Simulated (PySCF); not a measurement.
Geometry relaxation of CH7N2OSi (part 2 of 2)

The same run, continued: CH7N2OSi, multiplicity 2; PBE0-D3(BJ)/def2-SVP geometry optimisation, gas phase (PySCF 2.14.0). 

Geometry of the input (Å):
```
C  0.9840  0.0444  0.1581
N  -0.2953  0.6505  0.1044
Si -1.8381  -0.1041  0.4189
O  1.0654  -1.2386  0.5188
N  1.8838  0.4456  -0.8752
H  -0.2878  1.5137  -0.4321
H  -2.2467  -1.0963  -0.5753
H  -2.7176  1.0398  0.4258
H  -1.6885  -0.7792  1.7331
H  0.3094  -1.7638  0.1381
H  2.1693  1.4159  -0.7689
H  2.7007  -0.1555  -0.8286
```

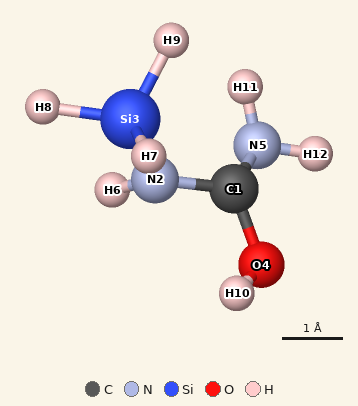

*The geometry at step 20 of the log (ball-and-stick view, seen at a tilt; atoms are numbered from 1 in the order of the input).*

Trajectory as extended XYZ, continued
```
12
Properties=species:S:1:pos:R:3:forces:R:3 step=12 energy=-14037.52652
C     0.8961   -0.1568    0.0249    0.0034  -0.0131   0.0161
N    -0.3395    0.4456   -0.2224   -0.0213  -0.0513  -0.0520
Si   -1.8043    0.0352    0.6282    0.0227   0.0298   0.0204
O     1.0083   -1.5062   -0.1921    0.0050   0.0245   0.0094
N     1.9903    0.5792   -0.4554    0.0157   0.0085   0.0047
H    -0.3836    0.9907   -1.0861    0.0045   0.0187   0.0198
H    -2.4049   -1.2811    0.2366    0.0005  -0.0081   0.0000
H    -2.7990    1.1001    0.2991   -0.0024  -0.0013  -0.0041
H    -1.5175   -0.0053    2.0911   -0.0076  -0.0054  -0.0011
H     0.4487   -1.7465   -0.9472   -0.0141  -0.0021  -0.0079
H     2.0923    1.4713    0.0208   -0.0036   0.0008  -0.0033
H     2.8510    0.0453   -0.3803   -0.0028  -0.0011  -0.0019
12
Properties=species:S:1:pos:R:3:forces:R:3 step=13 energy=-14037.52732
C     0.8941   -0.1605    0.0179    0.0315  -0.0594   0.0197
N    -0.3447    0.4288   -0.2401   -0.0399  -0.0412  -0.0523
Si   -1.8051    0.0370    0.6267    0.0359   0.0462   0.0211
O     1.0248   -1.5088   -0.2051    0.0048   0.0675   0.0172
N     1.9867    0.5881   -0.4466    0.0282   0.0077   0.0136
H    -0.3850    0.9813   -1.0991   -0.0001   0.0129   0.0208
H    -2.4171   -1.2784    0.2520   -0.0006  -0.0150   0.0026
H    -2.7962    1.1054    0.2986   -0.0053  -0.0011  -0.0101
H    -1.5037    0.0107    2.0871   -0.0123  -0.0139  -0.0017
H     0.4485   -1.7565   -0.9440   -0.0245  -0.0019  -0.0154
H     2.0871    1.4700    0.0491   -0.0109  -0.0016  -0.0111
H     2.8484    0.0544   -0.3793   -0.0069  -0.0002  -0.0043
12
Properties=species:S:1:pos:R:3:forces:R:3 step=14 energy=-14037.52870
C     0.8913   -0.1698    0.0044    0.0634  -0.0904   0.0138
N    -0.3539    0.3945   -0.2747   -0.0471  -0.0217  -0.0371
Si   -1.8039    0.0415    0.6244    0.0313   0.0527   0.0156
O     1.0576   -1.5124   -0.2368    0.0032   0.0884   0.0127
N     1.9797    0.6048   -0.4271    0.0305   0.0018   0.0205
H    -0.3876    0.9624   -1.1236   -0.0055   0.0055   0.0179
H    -2.4372   -1.2732    0.2849    0.0005  -0.0178   0.0062
H    -2.7889    1.1151    0.2943   -0.0074  -0.0018  -0.0148
H    -1.4774    0.0402    2.0800   -0.0149  -0.0175  -0.0010
H     0.4412   -1.7742   -0.9361   -0.0305  -0.0009  -0.0140
H     2.0720    1.4675    0.1028   -0.0137   0.0000  -0.0163
H     2.8451    0.0751   -0.3754   -0.0100   0.0017  -0.0034
12
Properties=species:S:1:pos:R:3:forces:R:3 step=15 energy=-14037.53063
C     0.8870   -0.1916   -0.0205    0.0711  -0.0762   0.0078
N    -0.3672    0.3365   -0.3293   -0.0426  -0.0087  -0.0140
Si   -1.7975    0.0538    0.6227    0.0065   0.0353   0.0049
O     1.1135   -1.5169   -0.3086    0.0105   0.0862  -0.0096
N     1.9639    0.6310   -0.3866    0.0322  -0.0274   0.0137
H    -0.3936    0.9196   -1.1681   -0.0150   0.0073   0.0113
H    -2.4640   -1.2602    0.3494    0.0028  -0.0138   0.0099
H    -2.7731    1.1328    0.2802   -0.0065  -0.0024  -0.0142
H    -1.4320    0.0967    2.0686   -0.0172  -0.0091   0.0016
H     0.4292   -1.8061   -0.9272   -0.0301   0.0016  -0.0001
H     2.0323    1.4596    0.1981   -0.0112   0.0015  -0.0168
H     2.8395    0.1164   -0.3614   -0.0005   0.0058   0.0053
12
Properties=species:S:1:pos:R:3:forces:R:3 step=16 energy=-14037.53257
C     0.8719   -0.2361   -0.0725    0.1189  -0.0337  -0.0340
N    -0.3946    0.2351   -0.4302   -0.0229   0.0032   0.0454
Si   -1.7764    0.0835    0.6160   -0.0714  -0.0160  -0.0102
O     1.2117   -1.5088   -0.4666    0.0198   0.0830  -0.0242
N     1.9198    0.6686   -0.3014    0.0204  -0.0713  -0.0039
H    -0.4089    0.8468   -1.2490   -0.0322   0.0098   0.0001
H    -2.4996   -1.2218    0.4687    0.0139   0.0016   0.0122
H    -2.7370    1.1704    0.2531   -0.0020  -0.0001  -0.0049
H    -1.3370    0.2008    2.0377   -0.0187   0.0214   0.0050
H     0.4342   -1.8840   -0.8952   -0.0387  -0.0222  -0.0063
H     1.9362    1.4225    0.3793   -0.0004   0.0142  -0.0182
H     2.8178    0.1945   -0.3227    0.0132   0.0100   0.0390
12
Properties=species:S:1:pos:R:3:forces:R:3 step=17 energy=-14037.53708
C     0.8840   -0.2441   -0.0717   -0.0185   0.0187   0.0373
N    -0.3880    0.2354   -0.4058    0.0328   0.0271  -0.0043
Si   -1.7819    0.0852    0.6251   -0.0285  -0.0575  -0.0002
O     1.2129   -1.5116   -0.4830   -0.0095  -0.0222  -0.0749
N     1.9305    0.6598   -0.3049    0.0033  -0.0305  -0.0280
H    -0.4128    0.8386   -1.2311   -0.0221   0.0141  -0.0037
H    -2.4946   -1.2268    0.4837    0.0130   0.0074   0.0075
H    -2.7436    1.1614    0.2334    0.0131  -0.0019  -0.0040
H    -1.3691    0.2195    2.0532   -0.0113   0.0290   0.0067
H     0.4375   -1.8704   -0.9321    0.0123   0.0032   0.0332
H     1.9306    1.4316    0.3550    0.0045   0.0081  -0.0003
H     2.8324    0.1930   -0.3046    0.0108   0.0044   0.0307
12
Properties=species:S:1:pos:R:3:forces:R:3 step=18 energy=-14037.54294
C     0.8764   -0.3087   -0.1395   -0.1174   0.0954   0.0823
N    -0.4125    0.1423   -0.4710    0.0979   0.0658  -0.0081
Si   -1.7555    0.1262    0.6355   -0.0412  -0.1547   0.0025
O     1.3018   -1.4757   -0.7146   -0.0706  -0.1164  -0.0996
N     1.8835    0.6613   -0.2011   -0.0015   0.0289  -0.0767
H    -0.4516    0.7569   -1.2895    0.0011   0.0023  -0.0044
H    -2.4900   -1.1817    0.6570    0.0261   0.0177  -0.0010
H    -2.7184    1.1746    0.1745    0.0340  -0.0006   0.0102
H    -1.2982    0.3893    2.0330   -0.0007   0.0662   0.0039
H     0.5057   -1.9388   -1.0006    0.0452  -0.0104   0.0127
H     1.7840    1.3727    0.5150    0.0135   0.0172   0.0188
H     2.8127    0.2533   -0.1815    0.0136  -0.0114   0.0595
12
Properties=species:S:1:pos:R:3:forces:R:3 step=19 energy=-14037.55034
C     0.8697   -0.3350   -0.1797   -0.2197   0.0867  -0.0044
N    -0.4206    0.1308   -0.4959    0.1324   0.1135   0.1014
Si   -1.7268    0.1300    0.6550   -0.0487  -0.1044   0.0047
O     1.2978   -1.4509   -0.8413   -0.0336  -0.2260  -0.1229
N     1.8817    0.6307   -0.1578   -0.0461   0.0957  -0.0452
H    -0.4758    0.7803   -1.2865    0.0642  -0.0189  -0.0325
H    -2.4144   -1.1963    0.7688    0.0395  -0.0010  -0.0124
H    -2.7251    1.1236    0.1515    0.0083   0.0000   0.0191
H    -1.2683    0.4973    2.0304    0.0151   0.0598  -0.0163
H     0.5013   -1.9180   -1.1220    0.0779   0.0174   0.0409
H     1.7142    1.3546    0.5321    0.0018  -0.0036   0.0489
H     2.8043    0.2245   -0.0375    0.0089  -0.0192   0.0187
12
Properties=species:S:1:pos:R:3:forces:R:3 step=20 energy=-14037.55956
C     0.8498   -0.3713   -0.2644   -0.2030  -0.0073  -0.0322
N    -0.4410    0.1120   -0.5428    0.0222   0.0995   0.1168
Si   -1.6785    0.1558    0.6819   -0.0273  -0.0415  -0.0691
O     1.3159   -1.3658   -1.0797    0.0109  -0.0830  -0.0309
N     1.8443    0.5877   -0.0534    0.0088   0.0720  -0.0326
H    -0.5228    0.7671   -1.3287    0.0903  -0.0402  -0.0096
H    -2.2721   -1.1888    0.9570    0.0413  -0.0198  -0.0038
H    -2.7468    1.0494    0.1374   -0.0103  -0.0026   0.0295
H    -1.1929    0.6994    1.9905    0.0240   0.0310  -0.0141
H     0.5528   -1.9131   -1.2971    0.0276   0.0143   0.0135
H     1.5820    1.2639    0.6552   -0.0021  -0.0124   0.0347
H     2.7471    0.1751    0.1613    0.0176  -0.0100  -0.0023
12
Properties=species:S:1:pos:R:3:forces:R:3 step=21 energy=-14037.56485
C     0.8528   -0.3412   -0.2619   -0.1125  -0.1736   0.0388
N    -0.4225    0.1810   -0.5022   -0.1123   0.1127  -0.0428
Si   -1.6850    0.1340    0.6954    0.1120   0.0804  -0.0497
O     1.2532   -1.3790   -1.0672    0.1200   0.1348   0.0474
N     1.8852    0.5892   -0.0901    0.0261  -0.0810  -0.0380
H    -0.5098    0.8094   -1.3082    0.0136   0.0013   0.0178
H    -2.1911   -1.2503    0.9374    0.0046  -0.0286   0.0189
H    -2.7926    0.9807    0.1571   -0.0249  -0.0234  -0.0076
H    -1.2408    0.7006    2.0095   -0.0130  -0.0296   0.0078
H     0.4565   -1.8671   -1.3012   -0.0119   0.0268   0.0513
H     1.6605    1.2745    0.6243   -0.0210  -0.0393  -0.0089
H     2.7715    0.1398    0.1244    0.0193   0.0195  -0.0352
12
Properties=species:S:1:pos:R:3:forces:R:3 step=22 energy=-14037.56945
C     0.8315   -0.3333   -0.2836    0.1209  -0.1552  -0.0856
N    -0.4375    0.2035   -0.5255   -0.0609   0.1017   0.0224
Si   -1.6738    0.1380    0.6952    0.0540   0.0751  -0.0173
O     1.2426   -1.3377   -1.1252    0.0482   0.0765   0.1062
N     1.8761    0.5769   -0.0729   -0.0580  -0.0440   0.0578
H    -0.5116    0.8549   -1.3131   -0.0063   0.0084   0.0018
H    -2.1162   -1.2643    0.9602   -0.0028  -0.0103   0.0180
H    -2.8239    0.9409    0.1797   -0.0206  -0.0236  -0.0196
H    -1.2259    0.7352    1.9950   -0.0120  -0.0300   0.0176
H     0.4636   -1.8770   -1.2944   -0.0318  -0.0228  -0.0297
H     1.6563    1.2264    0.6759   -0.0050   0.0143  -0.0237
H     2.7568    0.1080    0.1259   -0.0257   0.0100  -0.0480
12
Properties=species:S:1:pos:R:3:forces:R:3 step=23 energy=-14037.57194
C     0.8330   -0.3323   -0.2677    0.0831  -0.0451  -0.0616
N    -0.4313    0.2183   -0.5135   -0.0165   0.0126  -0.0024
Si   -1.6785    0.1366    0.6939    0.0196   0.0100   0.0019
O     1.2363   -1.3582   -1.0845   -0.0359   0.0231   0.0391
N     1.8826    0.5768   -0.0897   -0.0213   0.0126   0.0776
H    -0.4984    0.8694   -1.3013    0.0006   0.0207   0.0001
H    -2.1181   -1.2716    0.9372   -0.0034  -0.0007   0.0132
H    -2.8309    0.9353    0.1765   -0.0054  -0.0095  -0.0171
H    -1.2469    0.7112    2.0088   -0.0068  -0.0067   0.0066
H     0.4432   -1.8656   -1.2862   -0.0104  -0.0265  -0.0120
H     1.6789    1.2403    0.6511    0.0082   0.0063  -0.0154
H     2.7680    0.1113    0.0927   -0.0117   0.0034  -0.0302
12
Properties=species:S:1:pos:R:3:forces:R:3 step=24 energy=-14037.57330
C     0.8359   -0.3222   -0.2605    0.0101   0.0312  -0.0171
N    -0.4245    0.2449   -0.4959    0.0149  -0.0141   0.0108
Si   -1.6828    0.1292    0.6963   -0.0104  -0.0173   0.0029
O     1.2131   -1.3658   -1.0652   -0.0353  -0.0303  -0.0081
N     1.8975    0.5778   -0.1108   -0.0219  -0.0080   0.0346
H    -0.4878    0.9071   -1.2746    0.0017   0.0151   0.0022
H    -2.0985   -1.2905    0.9201    0.0025   0.0068   0.0026
H    -2.8452    0.9064    0.1674    0.0028  -0.0011  -0.0052
H    -1.2854    0.6929    2.0263    0.0016   0.0081  -0.0039
H     0.4095   -1.8607   -1.2608    0.0293   0.0148   0.0072
H     1.7223    1.2473    0.6318   -0.0007  -0.0054  -0.0110
H     2.7839    0.1052    0.0430    0.0052   0.0001  -0.0152
12
Properties=species:S:1:pos:R:3:forces:R:3 step=25 energy=-14037.57374
C     0.8354   -0.3185   -0.2623   -0.0087   0.0435   0.0049
N    -0.4218    0.2605   -0.4856    0.0128  -0.0282   0.0016
Si   -1.6825    0.1255    0.7009   -0.0248  -0.0104   0.0033
O     1.1988   -1.3611   -1.0740   -0.0093  -0.0327  -0.0161
N     1.9036    0.5730   -0.1160    0.0013  -0.0060   0.0116
H    -0.4836    0.9329   -1.2557    0.0014   0.0100   0.0028
H    -2.0674   -1.3019    0.9298    0.0040   0.0052  -0.0028
H    -2.8572    0.8741    0.1581    0.0021   0.0019   0.0047
H    -1.3092    0.7045    2.0316    0.0027   0.0091  -0.0037
H     0.3916   -1.8523   -1.2620    0.0134   0.0069   0.0010
H     1.7407    1.2397    0.6312    0.0006  -0.0016  -0.0005
H     2.7896    0.0949    0.0212    0.0046   0.0025  -0.0068
12
Properties=species:S:1:pos:R:3:forces:R:3 step=26 energy=-14037.57392
C     0.8361   -0.3176   -0.2603   -0.0123   0.0248   0.0045
N    -0.4215    0.2609   -0.4821    0.0084  -0.0168  -0.0007
Si   -1.6852    0.1243    0.7012   -0.0168  -0.0038   0.0041
O     1.1967   -1.3626   -1.0708    0.0039  -0.0212  -0.0078
N     1.9048    0.5739   -0.1195    0.0018  -0.0043  -0.0043
H    -0.4809    0.9398   -1.2469    0.0017   0.0059   0.0017
H    -2.0655   -1.3039    0.9313    0.0030   0.0018  -0.0020
H    -2.8607    0.8682    0.1533    0.0034   0.0008   0.0052
H    -1.3178    0.7077    2.0316    0.0000   0.0066  -0.0016
H     0.3887   -1.8531   -1.2562    0.0052   0.0052  -0.0025
H     1.7500    1.2372    0.6323    0.0001   0.0003   0.0037
H     2.7933    0.0966    0.0033    0.0016   0.0007  -0.0003
12
Properties=species:S:1:pos:R:3:forces:R:3 step=27 energy=-14037.57412
C     0.8345   -0.3213   -0.2627   -0.0020  -0.0092  -0.0070
N    -0.4240    0.2549   -0.4851   -0.0032  -0.0097   0.0016
Si   -1.6845    0.1259    0.7033   -0.0055   0.0096   0.0010
O     1.1988   -1.3619   -1.0782    0.0058   0.0022   0.0088
N     1.9014    0.5709   -0.1152    0.0043   0.0082  -0.0112
H    -0.4799    0.9435   -1.2415    0.0031   0.0024  -0.0016
H    -2.0539   -1.3017    0.9501    0.0022  -0.0023  -0.0009
H    -2.8646    0.8577    0.1494    0.0003  -0.0004   0.0037
H    -1.3191    0.7298    2.0254   -0.0014   0.0001   0.0008
H     0.3913   -1.8501   -1.2709   -0.0037   0.0012  -0.0044
H     1.7464    1.2287    0.6413    0.0011  -0.0003   0.0065
H     2.7915    0.0952    0.0014   -0.0010  -0.0018   0.0028
```

Key numbers

- outcome: converged
- total energy: −515.871338 hartree
- ⟨S²⟩: 0.753
- dipole moment: 0.59 D
- point group: C1
- hardware: 1 CPU thread, shared host
- wall time: 5.2 min
- peak memory: 0.57 GiB

Hardware used: one thread of Arm Neoverse V1. The machine was shared with other jobs.
